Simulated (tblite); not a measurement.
# C5H13AlS: the cost of one run

Computed with tblite 0.8.0 and PySCF 2.14.0, with density-fitted response routines of our own, on a single molecule in the gas phase. Atoms count from 0, in the outputs and in this text.

### Step 1. The molecule as given

20 atoms, charge 0, multiplicity 1; geometry from: force field or distance geometry start.

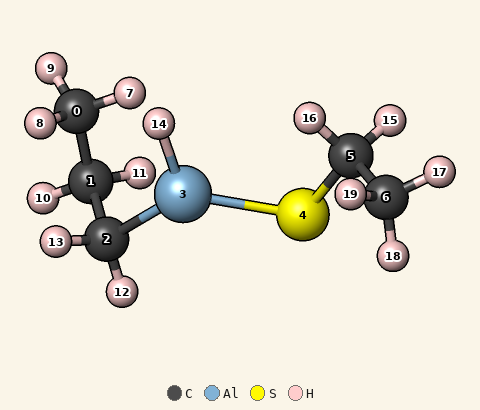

The starting geometry (carbon dark grey, aluminium light blue, sulfur yellow, hydrogen pink), atoms numbered.

### Step 2. Geometry optimisation with GFN2-xTB

Job settings and geometry (Å):

```
{"job": {"kind": "relax", "xc": "GFN2-xTB", "basis": "xTB"}, "charge": 0, "multiplicity": 1}
C     -2.819400     0.696200     0.163400
C     -2.826300    -0.521700    -0.747100
C     -1.839500    -1.508300    -0.084800
Al    -0.181400    -0.448500     0.220000
S      1.556900    -0.427200    -1.193300
C      2.753900     0.790900    -0.577100
C      4.008800     0.153000    -0.045700
H     -1.829400     1.198300     0.040200
H     -2.867900     0.362500     1.217500
H     -3.665200     1.386200    -0.050700
H     -3.827900    -0.978000    -0.815400
H     -2.449200    -0.209100    -1.740100
H     -1.688400    -2.404000    -0.684600
H     -2.270000    -1.717800     0.915600
H     -0.281600     0.743300     1.293500
H      2.954100     1.551900    -1.357000
H      2.276200     1.333100     0.280400
H      4.875700     0.788200    -0.327700
H      4.157200    -0.876300    -0.400700
H      3.958400     0.098100     1.071200
```

Launch:

```
> OMP_NUM_THREADS=1 python probes_run.py task.json out
```

This one command runs all jobs of the session in turn.

**Question.** How long does this first job take on 1 thread of Arm Neoverse N1, shared host, and how much memory does it need?

About 2.5 s, with a peak of 0.18 GiB.
